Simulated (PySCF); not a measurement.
# C6H6N6V (+2): ligand-field states

Aim: compute the ligand-field states of C6H6N6V (+2).

Computed with PySCF 2.14.0 and routines of our own; the level stands in each step. Atoms count from 0.

### 1 The starting structure

19 atoms, charge 2, states of the metal's open shell are computed; geometry from: model geometry, bond lengths from ionic radii.

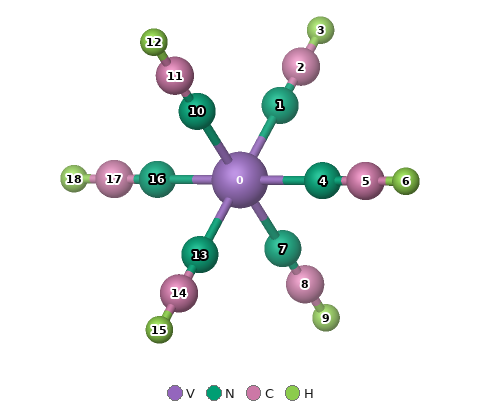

The starting geometry (vanadium purple, nitrogen teal, carbon pink, hydrogen green); sticks join atoms by distance alone.

### 2 Ligand-field states: state-averaged CASSCF

Job settings and geometry (Å):

```
{"job": {"kind": "lf", "basis": {"metal": "x2c-TZVPall", "ligand": "x2c-SVPall"}, "nevpt": true}, "charge": 2, "metal": "V", "open_shell": "d3"}
V      0.000000     0.000000     0.000000
N      1.562706    -0.902229     1.275944
C      2.375878    -1.371714     1.939897
H      3.139554    -1.812622     2.563436
N      0.000000     1.804457     1.275944
C      0.000000     2.743428     1.939897
H      0.000000     3.625244     2.563436
N     -1.562706    -0.902229     1.275944
C     -2.375878    -1.371714     1.939897
H     -3.139554    -1.812622     2.563436
N      1.562706     0.902229    -1.275944
C      2.375878     1.371714    -1.939897
H      3.139554     1.812622    -2.563436
N     -1.562706     0.902229    -1.275944
C     -2.375878     1.371714    -1.939897
H     -3.139554     1.812622    -2.563436
N     -0.000000    -1.804457    -1.275944
C     -0.000000    -2.743428    -1.939897
H     -0.000000    -3.625244    -2.563436
```

Method: state-averaged CASSCF of the metal d shell, SC-NEVPT2 on the averaged canonical orbitals, state-interaction spin-orbit coupling.

On the command line:

```bash
$ OMP_NUM_THREADS=1 python lf_run.py task.json out
```

The driver reads the jobs from task.json and runs them one after another.

What it wrote:

```text
basis functions 246, electrons 105, active (3e, 5o)
stage 1: DIIS on the effective Fock matrix, level shift 0.30
cycle   1  E = -1502.7006814962  dE = -1.503e+03  max|g| = 1.286e+00
cycle   2  E = -1503.3563979171  dE = -6.557e-01  max|g| = 8.111e-01
cycle   3  E = -1501.6303121619  dE =  1.726e+00  max|g| = 1.772e+00
cycle   4  E = -1504.5678475057  dE = -2.938e+00  max|g| = 5.919e-01
cycle   5  E = -1504.8046698019  dE = -2.368e-01  max|g| = 1.504e-01
cycle   6  E = -1504.8232236193  dE = -1.855e-02  max|g| = 1.711e-01
cycle   7  E = -1504.8452080130  dE = -2.198e-02  max|g| = 3.408e-02
cycle   8  E = -1504.8475460097  dE = -2.338e-03  max|g| = 1.239e-02
cycle   9  E = -1504.8479338432  dE = -3.878e-04  max|g| = 1.171e-02
cycle  10  E = -1504.8480574608  dE = -1.236e-04  max|g| = 2.585e-03
cycle  11  E = -1504.8480741320  dE = -1.667e-05  max|g| = 1.309e-03
cycle  12  E = -1504.8480773080  dE = -3.176e-06  max|g| = 3.874e-04
cycle  13  E = -1504.8480778676  dE = -5.596e-07  max|g| = 2.020e-04
cycle  14  E = -1504.8480779902  dE = -1.226e-07  max|g| = 1.070e-04
cycle  15  E = -1504.8480780144  dE = -2.418e-08  max|g| = 4.765e-05
cycle  16  E = -1504.8480780188  dE = -4.402e-09  max|g| = 2.281e-05
cycle  17  E = -1504.8480780197  dE = -9.318e-10  max|g| = 1.185e-05
cycle  18  E = -1504.8480780199  dE = -1.960e-10  max|g| = 6.606e-06
converged average energy = -1504.8480780199

 mult deg   label        CASSCF/cm-1   NEVPT2/cm-1
   4   1   4A2g                0.0           0.0
   2   2   2Eg             15282.2       13735.6
   4   3   4T2g            11632.8       14450.4
   2   3   2T1g            16143.6       14641.6
   2   3   2T2g            21936.1       20150.5
   4   3   4T1g            18823.2       21700.0
   2   1   2A1g            24556.6       25686.4
   2   3   2T1g            28063.4       28884.2
   2   3   2T2g            27779.0       28909.9
   2   2   2Eg             29699.5       29889.9
   4   3   4T1g            30003.6       32150.9
   2   3   2T1g            33942.0       34467.6
   2   3   2T2g            40017.2       39652.4
   2   1   2A2g            42605.8       40464.6
   2   3   2T1g            40428.4       43351.8
   2   3   2T2g            44638.2       44402.9
   2   2   2Eg             47931.8       48132.5
   2   3   2T1g            50785.0       50661.3
   2   2   2Eg             66294.5       63333.1
   2   3   2T2g            69650.0       65524.4

spin-orbit levels / cm-1
      0.00  x4  4A2g 1.00
  13681.81  x4  2Eg 0.94 4T2g 0.06
  14388.14  x2  4T2g 1.00
  14416.30  x4  4T2g 0.92 2T1g 0.08
  14432.72  x2  4T2g 0.81 2T1g 0.19
  14493.92  x4  4T2g 0.75 2T1g 0.21 2Eg 0.04
  14671.72  x4  2T1g 0.71 4T2g 0.27
  14750.48  x2  2T1g 0.81 4T2g 0.19
  20115.59  x4  2T2g 0.99
  20200.53  x2  2T2g 0.98
  21638.71  x4  4T1g 0.99
  21650.57  x2  4T1g 0.98
  21765.86  x4  4T1g 1.00
  21828.42  x2  4T1g 1.00
  25701.16  x2  2A1g 1.00
  28783.86  x2  2T1g 1.00
  28886.98  x2  2T2g 1.00
  28916.07  x4  2T2g 0.64 2T1g 0.35
  28937.40  x4  2T1g 0.64 2T2g 0.35
  29895.97  x4  2Eg 0.99
```

It took 61 s on 1 thread of Arm Neoverse N1, shared host; peak memory 0.71 GiB.

Key values:

```tsv
quantity	value
spin-orbit constant ζ	167 cm⁻¹
```

Powder susceptibility:

```tsv
T (K)	χT (cm³ K/mol)	μ(eff)
2	1.828	3.82
5	1.829	3.82
10	1.829	3.83
20	1.830	3.83
30	1.831	3.83
50	1.834	3.83
75	1.836	3.83
100	1.839	3.83
150	1.845	3.84
200	1.850	3.85
250	1.856	3.85
300	1.861	3.86
```

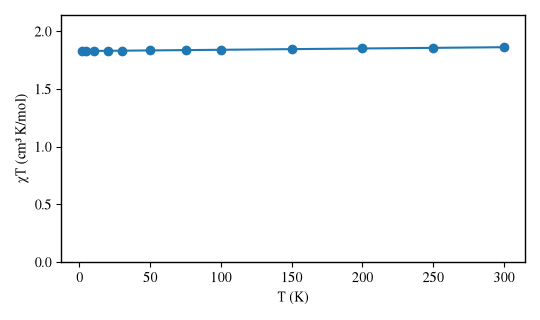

χT against temperature.

Orbitals, density, ELF and potential are computed afterwards from the orbital file.

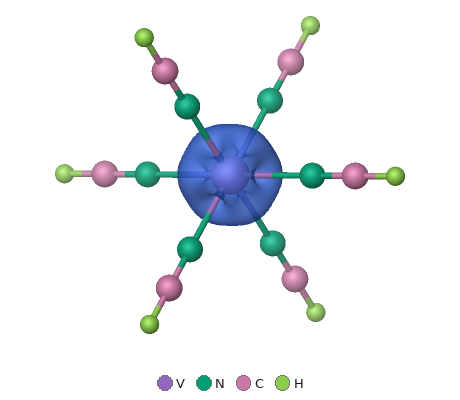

Spin density at ±0.1 e/Å³ (alpha excess blue, beta excess red).

In these pictures sticks join atoms by distance alone, so bonds to metals can be missing or extra.

### 3 Ligand-field states: state-averaged CASSCF (polar angle and twist at [50, 60]°)

Job settings and geometry (Å):

```
{"job": {"kind": "lf", "basis": {"metal": "x2c-TZVPall", "ligand": "x2c-SVPall"}, "nevpt": true, "reuse": true}, "charge": 2, "metal": "V", "open_shell": "d3"}
V      0.000000     0.000000     0.000000
N      1.466145    -0.846479     1.420561
C      2.229071    -1.286955     2.159766
H      2.945558    -1.700619     2.853977
N      0.000000     1.692958     1.420561
C      0.000000     2.573909     2.159766
H      0.000000     3.401237     2.853977
N     -1.466145    -0.846479     1.420561
C     -2.229071    -1.286955     2.159766
H     -2.945558    -1.700619     2.853977
N      1.466145     0.846479    -1.420561
C      2.229071     1.286955    -2.159766
H      2.945558     1.700619    -2.853977
N     -1.466145     0.846479    -1.420561
C     -2.229071     1.286955    -2.159766
H     -2.945558     1.700619    -2.853977
N     -0.000000    -1.692958    -1.420561
C     -0.000000    -2.573909    -2.159766
H     -0.000000    -3.401237    -2.853977
```

With the program's defaults for keys left out, this is: state-averaged CASSCF of the metal d shell, SC-NEVPT2 on the averaged canonical orbitals, state-interaction spin-orbit coupling.

What it wrote:

```text
basis functions 246, electrons 105, active (3e, 5o)
start from the orbitals of the previous structure
stage 1: DIIS on the effective Fock matrix, level shift 0.30
cycle   1  E = -1499.1893237795  dE = -1.499e+03  max|g| = 1.789e+00
cycle   2  E = -1504.3022043709  dE = -5.113e+00  max|g| = 6.313e-01
cycle   3  E = -1504.7702421683  dE = -4.680e-01  max|g| = 2.048e-01
cycle   4  E = -1504.8297730270  dE = -5.953e-02  max|g| = 5.881e-02
cycle   5  E = -1504.8402190043  dE = -1.045e-02  max|g| = 2.712e-02
cycle   6  E = -1504.8418894512  dE = -1.670e-03  max|g| = 1.279e-02
cycle   7  E = -1504.8423956430  dE = -5.062e-04  max|g| = 7.416e-03
cycle   8  E = -1504.8425354600  dE = -1.398e-04  max|g| = 4.045e-03
cycle   9  E = -1504.8425707857  dE = -3.533e-05  max|g| = 2.176e-03
cycle  10  E = -1504.8425813044  dE = -1.052e-05  max|g| = 1.118e-03
cycle  11  E = -1504.8425843128  dE = -3.008e-06  max|g| = 5.173e-04
cycle  12  E = -1504.8425850775  dE = -7.648e-07  max|g| = 2.708e-04
cycle  13  E = -1504.8425852815  dE = -2.039e-07  max|g| = 1.491e-04
cycle  14  E = -1504.8425853444  dE = -6.293e-08  max|g| = 9.287e-05
cycle  15  E = -1504.8425853706  dE = -2.623e-08  max|g| = 5.440e-05
cycle  16  E = -1504.8425853822  dE = -1.158e-08  max|g| = 3.307e-05
cycle  17  E = -1504.8425853861  dE = -3.870e-09  max|g| = 2.174e-05
cycle  18  E = -1504.8425853876  dE = -1.566e-09  max|g| = 1.039e-05
cycle  19  E = -1504.8425853880  dE = -3.672e-10  max|g| = 5.690e-06
converged average energy = -1504.8425853880

 mult deg   label        CASSCF/cm-1   NEVPT2/cm-1
   4   1   4A2g                0.0           0.0
   2   2   2Eg             15252.7       13701.6
   4   2   4Eg             11430.8       14278.4
   2   2   2Eg             15913.8       14425.6
   4   1   4A1g            11692.6       14438.7
   2   1   2A2g            16589.1       15016.5
   2   1   2A1g            21214.9       19352.2
   4   1   4A2g            17485.7       20315.4
   2   2   2Eg             22257.9       20553.1
   4   2   4Eg             19299.3       22211.4
   2   1   2A1g            24455.6       25577.1
   2   1   2A2g            27722.2       28533.4
   2   2   2Eg             27430.4       28541.7
   2   2   2Eg             28033.8       28899.3
   2   1   2A1g            28036.9       29127.8
   2   2   2Eg             29637.3       29805.4
   4   2   4Eg             28984.3       31196.8
   4   1   4A2g            31485.8       33447.4
   2   1   2A2g            33325.2       33868.2
   2   2   2Eg             34012.6       34538.5
   2   2   2Eg             39138.2       39621.1
   2   1   2A1g            40195.8       40115.9
   2   1   2A2g            42641.0       40896.8
   2   2   2Eg             40283.2       42312.3
   2   1   2A2g            40624.5       43047.8
   2   1   2A1g            43887.9       43530.9
   2   2   2Eg             44791.1       44704.3
   2   2   2Eg             47808.2       48005.5
   2   2   2Eg             50519.7       50254.4
   2   1   2A2g            50625.7       50473.4
   2   2   2Eg             66034.4       62937.8
   2   2   2Eg             69235.4       65301.5
   2   1   2A1g            70411.3       66123.3

spin-orbit levels / cm-1
      0.00  x2  4A2g 1.00
      0.71  x2  4A2g 1.00
  13641.57  x2  2Eg 0.93 4Eg 0.04 4A1g 0.03
  13645.48  x2  2Eg 0.92 4Eg 0.07
  14227.67  x2  4Eg 0.98
  14246.77  x2  4Eg 0.81 2Eg 0.18
  14265.52  x2  4Eg 0.68 2Eg 0.26 4A1g 0.05
  14294.75  x2  4Eg 0.76 2Eg 0.13 4A1g 0.07
  14411.09  x2  2Eg 0.55 4A1g 0.29 4Eg 0.15
  14452.86  x2  4A1g 0.87 4Eg 0.07
  14506.45  x2  4A1g 0.62 2Eg 0.19 4Eg 0.14
  14539.23  x2  2Eg 0.68 4Eg 0.30
  15033.95  x2  2A2g 0.96
  19342.04  x2  2A1g 0.98
  20301.46  x2  4A2g 0.90 2Eg 0.10
  20322.67  x2  4A2g 0.94 2Eg 0.04
  20557.13  x2  2Eg 0.90 4A2g 0.10
  20581.34  x2  2Eg 0.94 4A2g 0.04
  22151.18  x2  4Eg 0.99
  22202.45  x2  4Eg 0.99
  22251.33  x2  4Eg 0.99
  22297.15  x2  4Eg 1.00
  25592.63  x2  2A1g 1.00
  28497.12  x2  2A2g 0.50 2Eg 0.48
  28541.92  x2  2Eg 0.52 2A2g 0.47
  28563.54  x2  2Eg 0.99
  28854.94  x2  2Eg 0.97
  28948.99  x2  2Eg 0.99
  29129.77  x2  2A1g 0.99
  29799.60  x2  2Eg 0.99
```

It took 49 s on 1 thread of Arm Neoverse N1, shared host; peak memory 0.67 GiB.

In short:

```tsv
quantity	value
spin-orbit constant ζ	167 cm⁻¹
```

Powder susceptibility:

```tsv
T (K)	χT (cm³ K/mol)	μ(eff)
2	1.812	3.81
20	1.830	3.83
100	1.839	3.83
300	1.861	3.86
```

### 4 Ligand-field states: state-averaged CASSCF (polar angle and twist at [59, 60]°)

Job settings and geometry (Å):

```
{"job": {"kind": "lf", "basis": {"metal": "x2c-TZVPall", "ligand": "x2c-SVPall"}, "nevpt": true, "reuse": true}, "charge": 2, "metal": "V", "open_shell": "d3"}
V      0.000000     0.000000     0.000000
N      1.640546    -0.947170     1.138234
C      2.494224    -1.440041     1.730528
H      3.295939    -1.902911     2.286769
N      0.000000     1.894340     1.138234
C      0.000000     2.880082     1.730528
H      0.000000     3.805823     2.286769
N     -1.640546    -0.947170     1.138234
C     -2.494224    -1.440041     1.730528
H     -3.295939    -1.902911     2.286769
N      1.640546     0.947170    -1.138234
C      2.494224     1.440041    -1.730528
H      3.295939     1.902911    -2.286769
N     -1.640546     0.947170    -1.138234
C     -2.494224     1.440041    -1.730528
H     -3.295939     1.902911    -2.286769
N     -0.000000    -1.894340    -1.138234
C     -0.000000    -2.880082    -1.730528
H     -0.000000    -3.805823    -2.286769
```

With the program's defaults for keys left out, this is: state-averaged CASSCF of the metal d shell, SC-NEVPT2 on the averaged canonical orbitals, state-interaction spin-orbit coupling.

What it wrote:

```text
basis functions 246, electrons 105, active (3e, 5o)
start from the orbitals of the previous structure
stage 1: DIIS on the effective Fock matrix, level shift 0.30
cycle   1  E = -1492.4464250749  dE = -1.492e+03  max|g| = 2.720e+00
cycle   2  E = -1503.5557216843  dE = -1.111e+01  max|g| = 8.676e-01
cycle   3  E = -1504.6559391313  dE = -1.100e+00  max|g| = 3.024e-01
cycle   4  E = -1504.8044785761  dE = -1.485e-01  max|g| = 1.091e-01
cycle   5  E = -1504.8357503079  dE = -3.127e-02  max|g| = 5.608e-02
cycle   6  E = -1504.8410487756  dE = -5.298e-03  max|g| = 2.691e-02
cycle   7  E = -1504.8432201847  dE = -2.171e-03  max|g| = 1.330e-02
cycle   8  E = -1504.8437728299  dE = -5.526e-04  max|g| = 7.434e-03
cycle   9  E = -1504.8439344045  dE = -1.616e-04  max|g| = 5.067e-03
cycle  10  E = -1504.8439776682  dE = -4.326e-05  max|g| = 2.920e-03
cycle  11  E = -1504.8439911603  dE = -1.349e-05  max|g| = 1.850e-03
cycle  12  E = -1504.8439955992  dE = -4.439e-06  max|g| = 1.048e-03
cycle  13  E = -1504.8439971088  dE = -1.510e-06  max|g| = 7.450e-04
cycle  14  E = -1504.8439977102  dE = -6.013e-07  max|g| = 3.933e-04
cycle  15  E = -1504.8439979322  dE = -2.220e-07  max|g| = 2.584e-04
cycle  16  E = -1504.8439980193  dE = -8.710e-08  max|g| = 1.505e-04
cycle  17  E = -1504.8439980468  dE = -2.749e-08  max|g| = 8.428e-05
cycle  18  E = -1504.8439980537  dE = -6.941e-09  max|g| = 4.454e-05
cycle  19  E = -1504.8439980553  dE = -1.651e-09  max|g| = 2.279e-05
cycle  20  E = -1504.8439980557  dE = -4.031e-10  max|g| = 1.064e-05
cycle  21  E = -1504.8439980558  dE = -8.663e-11  max|g| = 5.795e-06
converged average energy = -1504.8439980558

 mult deg   label        CASSCF/cm-1   NEVPT2/cm-1
   4   1   4A2g                0.0           0.0
   2   2   2Eg             15244.9       13693.5
   4   1   4A1g            11404.0       14262.4
   2   1   2A2g            15738.2       14290.1
   4   2   4Eg             11602.6       14394.3
   2   2   2Eg             16329.9       14785.9
   2   2   2Eg             21596.1       19799.2
   2   1   2A1g            22530.6       20872.0
   4   2   4Eg             18080.6       20949.7
   4   1   4A2g            20002.0       22904.1
   2   1   2A1g            24499.8       25589.4
   2   1   2A1g            27368.2       28522.3
   2   2   2Eg             27643.8       28622.3
   2   2   2Eg             28023.9       28975.3
   2   1   2A2g            28161.3       28980.2
   2   2   2Eg             29633.0       29813.0
   4   1   4A2g            28164.1       30435.4
   4   2   4Eg             30697.5       32762.7
   2   2   2Eg             33634.9       34174.9
   2   1   2A2g            34104.7       34633.3
   2   1   2A1g            39544.0       39005.8
   2   2   2Eg             39671.1       39896.6
   2   1   2A2g            42712.3       40924.0
   2   1   2A2g            39621.0       42263.7
   2   2   2Eg             40664.9       43015.6
   2   2   2Eg             44264.6       44138.4
   2   1   2A1g            45154.1       44910.0
   2   2   2Eg             47860.3       48056.0
   2   2   2Eg             50489.7       50267.4
   2   1   2A2g            50727.6       50590.0
   2   2   2Eg             66057.3       62960.0
   2   1   2A1g            68513.3       64527.1
   2   2   2Eg             70269.2       66187.2

spin-orbit levels / cm-1
      0.00  x2  4A2g 1.00
      0.63  x2  4A2g 1.00
  13634.09  x2  2Eg 0.93 4Eg 0.06
  13640.25  x2  2Eg 0.93 4A1g 0.04 4Eg 0.03
  14193.62  x2  4A1g 0.55 2A2g 0.44
  14264.06  x2  4A1g 0.86 4Eg 0.10
  14287.94  x2  4Eg 0.44 2A2g 0.32 4A1g 0.23
  14378.59  x2  4Eg 0.96
  14413.45  x2  4Eg 0.76 2A2g 0.11 4A1g 0.07
  14429.78  x2  4Eg 0.82 4A1g 0.07 2Eg 0.06
  14482.88  x2  4Eg 0.71 4A1g 0.12 2A2g 0.11
  14794.76  x2  2Eg 0.92 4Eg 0.05
  14834.68  x2  2Eg 0.92 4Eg 0.06
  19755.91  x2  2Eg 0.99
  19824.35  x2  2Eg 0.97
  20808.27  x2  2A1g 0.74 4Eg 0.26
  20905.04  x2  4Eg 0.98
  20942.00  x2  4Eg 0.99
  20999.60  x2  4Eg 0.96 2A1g 0.03
  21081.99  x2  4Eg 0.77 2A1g 0.23
  22914.24  x2  4A2g 0.99
  22916.88  x2  4A2g 1.00
  25605.45  x2  2A1g 1.00
  28519.17  x2  2A1g 0.94 2Eg 0.06
  28581.04  x2  2Eg 0.91 2A1g 0.06
  28652.61  x2  2Eg 0.99
  28931.06  x2  2Eg 0.69 2A2g 0.29
  28987.15  x2  2Eg 0.99
  29015.89  x2  2A2g 0.68 2Eg 0.30
  29805.95  x2  2Eg 0.99
```

It took 52 s on 1 thread of Arm Neoverse N1, shared host; peak memory 0.68 GiB.

From this job:

```tsv
quantity	value
spin-orbit constant ζ	167 cm⁻¹
```

Powder susceptibility:

```tsv
T (K)	χT (cm³ K/mol)	μ(eff)
2	1.815	3.81
20	1.830	3.83
100	1.839	3.83
300	1.861	3.86
```

### 5 Ligand-field states: state-averaged CASSCF (polar angle and twist at [54.7356, 45]°)

Job settings and geometry (Å):

```
{"job": {"kind": "lf", "basis": {"metal": "x2c-TZVPall", "ligand": "x2c-SVPall"}, "nevpt": true, "reuse": true}, "charge": 2, "metal": "V", "open_shell": "d3"}
V      0.000000     0.000000     0.000000
N      1.667101    -0.690536     1.275944
C      2.534597    -1.049865     1.939897
H      3.349289    -1.387321     2.563436
N     -0.235529     1.789020     1.275944
C     -0.358089     2.719958     1.939897
H     -0.473189     3.594230     2.563436
N     -1.431572    -1.098484     1.275944
C     -2.176508    -1.670093     1.939897
H     -2.876100    -2.206909     2.563436
N      1.667101     0.690536    -1.275944
C      2.534597     1.049865    -1.939897
H      3.349289     1.387321    -2.563436
N     -1.431572     1.098484    -1.275944
C     -2.176508     1.670093    -1.939897
H     -2.876100     2.206909    -2.563436
N     -0.235529    -1.789020    -1.275944
C     -0.358089    -2.719958    -1.939897
H     -0.473189    -3.594230    -2.563436
```

With the program's defaults for keys left out, this is: state-averaged CASSCF of the metal d shell, SC-NEVPT2 on the averaged canonical orbitals, state-interaction spin-orbit coupling.

What it wrote:

```text
basis functions 246, electrons 105, active (3e, 5o)
start from the orbitals of the previous structure
stage 1: DIIS on the effective Fock matrix, level shift 0.30
cycle   1  E = -1494.3596491924  dE = -1.494e+03  max|g| = 2.123e+00
cycle   2  E = -1503.8031004757  dE = -9.443e+00  max|g| = 7.008e-01
cycle   3  E = -1504.6962637966  dE = -8.932e-01  max|g| = 2.634e-01
cycle   4  E = -1504.8168674760  dE = -1.206e-01  max|g| = 7.680e-02
cycle   5  E = -1504.8392011377  dE = -2.233e-02  max|g| = 3.135e-02
cycle   6  E = -1504.8432720118  dE = -4.071e-03  max|g| = 1.809e-02
cycle   7  E = -1504.8445815584  dE = -1.310e-03  max|g| = 1.063e-02
cycle   8  E = -1504.8448971756  dE = -3.156e-04  max|g| = 5.632e-03
cycle   9  E = -1504.8449801161  dE = -8.294e-05  max|g| = 2.862e-03
cycle  10  E = -1504.8450061914  dE = -2.608e-05  max|g| = 1.461e-03
cycle  11  E = -1504.8450129910  dE = -6.800e-06  max|g| = 9.701e-04
cycle  12  E = -1504.8450151592  dE = -2.168e-06  max|g| = 4.624e-04
cycle  13  E = -1504.8450157911  dE = -6.320e-07  max|g| = 3.396e-04
cycle  14  E = -1504.8450160162  dE = -2.251e-07  max|g| = 1.793e-04
cycle  15  E = -1504.8450161148  dE = -9.856e-08  max|g| = 1.199e-04
cycle  16  E = -1504.8450161511  dE = -3.634e-08  max|g| = 5.482e-05
cycle  17  E = -1504.8450161622  dE = -1.103e-08  max|g| = 4.492e-05
cycle  18  E = -1504.8450161660  dE = -3.868e-09  max|g| = 2.119e-05
cycle  19  E = -1504.8450161671  dE = -1.045e-09  max|g| = 1.056e-05
cycle  20  E = -1504.8450161672  dE = -1.714e-10  max|g| = 7.239e-06
converged average energy = -1504.8450161672

 mult deg   label        CASSCF/cm-1   NEVPT2/cm-1
   4   1   4A2                 0.0           0.0
   2   2   2E              15239.3       13674.4
   4   1   4A1             11063.0       13734.6
   4   2   4E              11153.6       13848.2
   2   2   2E              16089.0       14566.8
   2   1   2A2             16218.8       14715.1
   2   1   2A1             21588.5       19753.3
   2   2   2E              21939.9       20187.3
   4   1   4A2             17593.8       20360.6
   4   2   4E              18389.5       21229.8
   2   1   2A1             24088.7       25078.2
   2   2   2E              27165.4       28123.9
   2   1   2A2             27540.1       28227.4
   2   1   2A1             27283.5       28276.5
   2   2   2E              27617.0       28328.9
   2   2   2E              29232.5       29296.7
   4   2   4E              28965.6       30838.4
   4   1   4A2             29400.4       31297.0
   2   1   2A2             33089.6       33507.0
   2   2   2E              33441.8       33863.1
   2   1   2A1             39316.9       39193.0
   2   2   2E              39083.6       39538.0
   2   1   2A2             42103.1       39855.6
   2   2   2E              39472.0       41477.6
   2   1   2A2             39370.0       42062.7
   2   1   2A1             43710.2       42965.7
   2   2   2E              43859.6       43191.8
   2   2   2E              46827.1       47164.7
   2   2   2E              49726.6       49360.3
   2   1   2A2             49786.4       49442.2
   2   2   2E              65123.5       61671.3
   2   2   2E              68481.8       64145.6
   2   1   2A1             68688.6       64313.8

spin-orbit levels / cm-1
      0.00  x2  4A2 1.00
      0.19  x2  4A2 1.00
  13515.43  x2  2E 0.63 4A1 0.28 4E 0.09
  13544.79  x2  2E 0.68 4E 0.21 4A1 0.11
  13723.06  x2  4A1 0.72 4E 0.25
  13769.69  x2  4A1 0.55 4E 0.37 2E 0.08
  13811.21  x2  4E 0.95 4A1 0.05
  13853.84  x2  4E 0.91 4A1 0.06
  13968.96  x2  4E 0.53 2E 0.29 4A1 0.17
  13986.77  x2  4E 0.65 2E 0.28 4A1 0.05
  14544.97  x2  2E 0.98
  14607.96  x2  2E 0.89 2A2 0.07
  14734.46  x2  2A2 0.91 2E 0.07
  19727.68  x2  2A1 0.95 4A2 0.04
  20138.31  x2  2E 0.89 4A2 0.10
  20177.63  x2  2E 0.90 4A2 0.07
  20393.23  x2  4A2 0.90 2E 0.10
  20399.58  x2  4A2 0.88 2E 0.07 2A1 0.05
  21174.29  x2  4E 0.98
  21226.80  x2  4E 0.98
  21277.90  x2  4E 0.99
  21324.80  x2  4E 0.99
  25093.27  x2  2A1 1.00
  28088.30  x2  2E 0.90 2A2 0.06 2E 0.03
  28150.08  x2  2E 0.99
  28190.93  x2  2A2 0.66 2E 0.24 2E 0.09
  28276.10  x2  2A1 0.91 2A2 0.05 2E 0.03
  28334.87  x2  2E 0.69 2A2 0.23 2A1 0.07
  28360.88  x2  2E 0.98
  29299.01  x2  2E 0.99
```

Run time: 50 s. Hardware: 1 thread of Arm Neoverse N1, shared host; peak memory 0.67 GiB.

Key values:

```tsv
quantity	value
spin-orbit constant ζ	167 cm⁻¹
```

Powder susceptibility:

```tsv
T (K)	χT (cm³ K/mol)	μ(eff)
2	1.825	3.82
20	1.828	3.82
100	1.837	3.83
300	1.861	3.86
```

(Continued in part 2 of 2.)
